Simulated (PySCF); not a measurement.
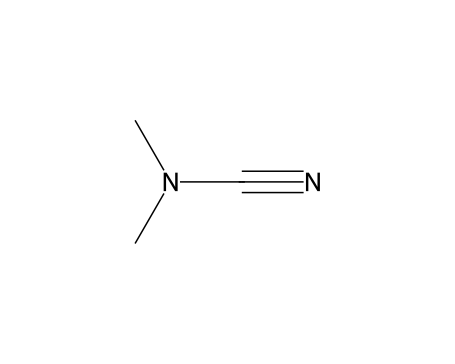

(Drawn from a calculation with PySCF.)

Give its SMILES.

CN(C)C#N

What is the molecular formula?

C3H6N2.

An optimisation with PBE0-D3(BJ)/def2-TZVP gave a structure of which point group?

Cs.

Timing: the PBE0-D3(BJ)/def2-TZVP geometry optimisation behind this (11 atoms in its input) needed 93 s of wall time on one thread of AMD EPYC 9R45, with a peak memory of 0.73 GiB. The host was shared, so the time is rough.
